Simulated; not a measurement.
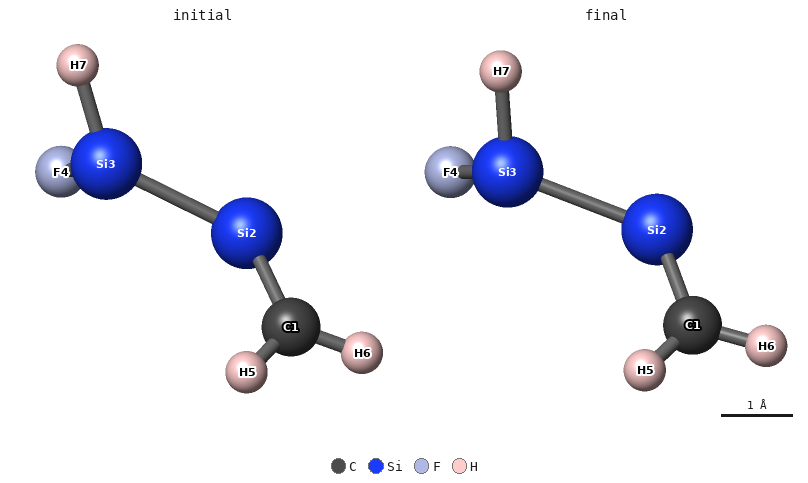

The structure of CH3FSi2 before (left) and after (right) a relaxation, at one scale.

A ball-and-stick model, seen from a free direction.

These are results of RKS PBE0-D4/def2-TZVP, not measurements.

The input:
```yaml
crystal:
  periodic: [false, false, false]
  atoms:
    - {symbol: C, position_ang: [-1.046990, 1.562170, -0.170330]}
    - {symbol: Si, position_ang: [-0.516160, 0.062560, 0.588210]}
    - {symbol: Si, position_ang: [1.212830, -1.216910, -0.000030]}
    - {symbol: F, position_ang: [0.561850, -2.703730, -0.222960]}
    - {symbol: H, position_ang: [-0.741610, 1.857950, -1.161650]}
    - {symbol: H, position_ang: [-1.862750, 2.141180, 0.229620]}
    - {symbol: H, position_ang: [2.392820, -1.703210, 0.737120]}
basis:
  gaussian: {orbitals: def2-TZVP}
hamiltonian: {xc: pbe0, dispersion: d4}
relax: {f_tol: 0.005, max_steps: 200}
```

Command:
```bash
dft run in.yaml --threads 2 --pin off --events-out ev --progress --plain --max-ram 4352MiB
```

Question: Describe what moved and what it gained.

Answer: The energy falls by 0.249 eV in 16 accepted moves (22 points after the start). Largest force component: 1.6 eV/Å at the start, 0.0023 eV/Å at the end. The line search rejected the trial steps at points 2, 7, 12, 14, 18, 19 of the run, counted from 0. The atom that moves furthest after the best rigid fit is H7 (0.31 Å). By element the largest moves are H 0.31 Å, F 0.21 Å, Si 0.18 Å, C 0.06 Å. Among the contacts that change: C1–Si2 1.762 → 1.715 Å, Si2–Si3 2.230 → 2.275 Å, Si3–F4 1.638 → 1.602 Å, Si3–H7 1.474 → 1.498 Å. Bond angles that change, for instance: Si2–Si3–H7 132.7° → 114.0°, Si2–Si3–F4 104.4° → 117.4°, F4–Si3–H7 95.0° → 103.4°. Cost: 48 s on 2 threads of Intel Xeon Platinum 8488C, with other jobs on the host.
